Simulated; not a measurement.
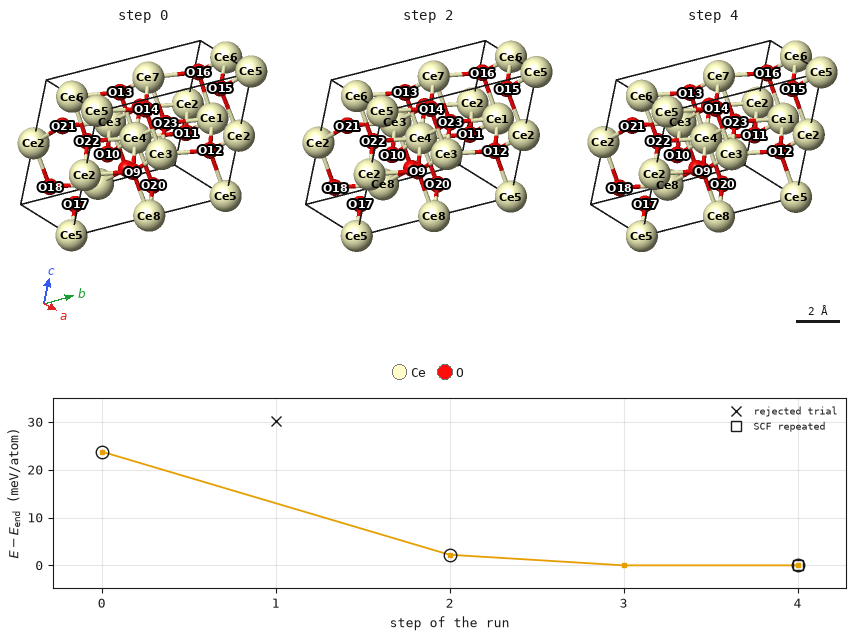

Frames of a relaxation of a crystal of CeO$_{2}$ (a generated structure, set up in P1), marked on the history of the run. Style: ball-and-stick. Shown: the cell of the calculation, reduced to other axes, slightly off an axis. Lengths and directions refer to the drawn axes.

Level of theory: DFT PBE+U, scalar-relativistic, plane waves, PAW.

Input file:
```yaml
crystal:
  lattice:
    - [0.0, 5.4708741443, -5.4708741443]
    - [5.4708741443, 5.4708741443, 0.0]
    - [5.4708741443, 0.0, -5.4708741443]
  atoms:
    - { symbol: Ce, position: [-0.0072497074, -0.00143662, 0.5054028438] }
    - { symbol: Ce, position: [0.0018950417, 0.5051084705, 0.4913753395] }
    - { symbol: Ce, position: [0.4976808702, 0.0039541975, 0.5016508115] }
    - { symbol: Ce, position: [0.4937024725, 0.4999554021, 0.5065285014] }
    - { symbol: Ce, position: [0.0014768993, 0.0083454597, 1.0037968204] }
    - { symbol: Ce, position: [0.0022493883, 0.5038472483, 0.9929354597] }
    - { symbol: Ce, position: [0.4943333166, 0.0036468441, 0.9934332274] }
    - { symbol: Ce, position: [0.5008290597, 0.4924449291, 1.0075253996] }
    - { symbol: O, position: [0.3762666532, 0.3782861515, 0.369389077] }
    - { symbol: O, position: [0.3736521391, 0.8645265552, 0.383177004] }
    - { symbol: O, position: [0.88819757, 0.3635308219, 0.3875321386] }
    - { symbol: O, position: [0.8755996524, 0.8758155694, 0.3793530207] }
    - { symbol: O, position: [0.3765071002, 0.3785051712, 0.876318047] }
    - { symbol: O, position: [0.3761167186, 0.8840814285, 0.8687399657] }
    - { symbol: O, position: [0.8560943011, 0.3806152426, 0.8873462317] }
    - { symbol: O, position: [0.8857611701, 0.8701813584, 0.8777551259] }
    - { symbol: O, position: [0.1254350175, 0.1268613265, 0.1224581577] }
    - { symbol: O, position: [0.1323308283, 0.6319047637, 0.1284032707] }
    - { symbol: O, position: [0.6223219265, 0.1253270309, 0.1245414873] }
    - { symbol: O, position: [0.6314819308, 0.6339125369, 0.1119365349] }
    - { symbol: O, position: [0.1225248027, 0.1158650055, 0.6267211623] }
    - { symbol: O, position: [0.1197249445, 0.6286000886, 0.6286022382] }
    - { symbol: O, position: [0.6251149118, 0.1251232529, 0.6172278286] }
    - { symbol: O, position: [0.6268183203, 0.6202618464, 0.6190977656] }
basis:
  ecutwfc: 420
  xc_grid: 2
kpoints:
  mp_grid: { grid: [2, 2, 2], shift: [0.0, 0.0, 0.0] }
hamiltonian:
  xc: pbe
  hubbard: { sites: [{ species: Ce, l: f, u_eff: 4.5 }] }
scf:
  occupations: { method: gaussian, width: 0.02 }
output:
  forces: true
  stress: false
  eigenvalues: true
relax:
  adjacent_minimum: "off"
  f_tol: 0.03
  max_steps: 25
```

Command:
```bash
dft run input.yaml --threads 8 --pin off --max-ram 14336MiB --backend cpu --events-out ev --progress --plain --runs-dir out
```

Question: Describe the path.

Answer: The largest move is that of O11, 0.14 Å along [1 −1 −1]. Largest moves by element: O 0.14 Å, Ce 0.08 Å. The cell stays as it was. Among the contacts that change: Ce2–O15 2.503 → 2.369 Å, Ce4–O11 2.494 → 2.371 Å, Ce8–O15 2.245 → 2.366 Å, Ce7–O16 2.475 → 2.369 Å. Among the angles between lasting bonds that change: Ce1–O11–Ce2 116.7° → 109.6°, Ce1–O16–Ce7 104.4° → 109.6°, Ce6–O15–Ce8 113.7° → 109.5°. The space group (tolerance 0.01 Å) goes from P1 (No. 1) to Fm-3m (No. 225). After 2 accepted moves (4 points after the start) the energy has fallen by 23.8 meV per atom. The largest force component goes from 1.3 to 0.0055 eV/Å. The line search rejected the trial step at point 1 of the run. 1 step only repeated the SCF at the same geometry. The run took 18 s on 8 threads of Intel(R) Xeon(R) 6975P-C (Granite Rapids), with other jobs on the host, peak memory 2.3 GiB. From step 0 to 2: O11 moves most (0.10 Å), energy −21.6 meV per atom. From step 2 to 4: O15 moves most (0.04 Å), energy −2.2 meV per atom.

```tsv
step	E − E(0), meV/atom	largest force component, eV/Å	note
0	0.00	1.2891	
1	6.44	2.3317	rejected
2	-21.58	0.3606	
3	-23.79	0.0055	
4	-23.79	0.0055	same geometry, SCF repeated
```
